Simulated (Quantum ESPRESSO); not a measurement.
# Electron bands of GaN

A single layer of GaN with a hexagonal cell, flat; a = 3.214 Å in the plane. The bands below were computed with PBE and spin–orbit coupling in Quantum ESPRESSO (a plane-wave cutoff of 1415 eV). Dots are the computed points. Zero is the top of the valence band.

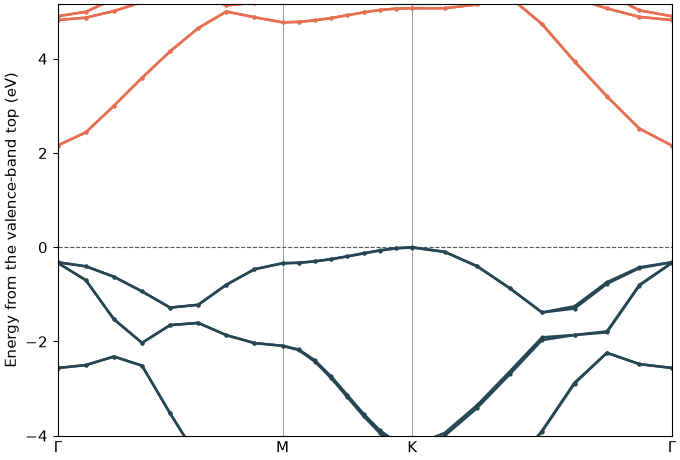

On the lines shown, the highest filled state is at K, the lowest empty one at Γ. That makes an indirect gap of 2.16 eV. Vertical transitions start at 2.48 eV, at Γ. Gaps from PBE tend to fall short of measured ones, often by a third or more.

| point | highest filled (eV) | lowest empty (eV) | difference (eV) |
| --- | --- | --- | --- |
| Γ | −0.32 | 2.16 | 2.48 |
| M | −0.34 | 4.77 | 5.11 |
| K | 0.00 | 5.07 | 5.07 |

Wall times in the study that this comes from, which may hold more runs than are used here (Quantum ESPRESSO's pw.x, PBE, spin-orbit, GaN, 2 atoms, cutoff 104 Ry), all on 8 MPI ranks of Arm Neoverse V1, shared host:

| run | k-mesh | wall time |
| --- | --- | --- |
| SCF | 12×12×1 | 94 s |
| bands at fixed density | – | 40 s |

Each time is that of one step. Some steps read the files of earlier runs, which need not all be listed here.

[This study's Quantum ESPRESSO runs used version 7.5.]
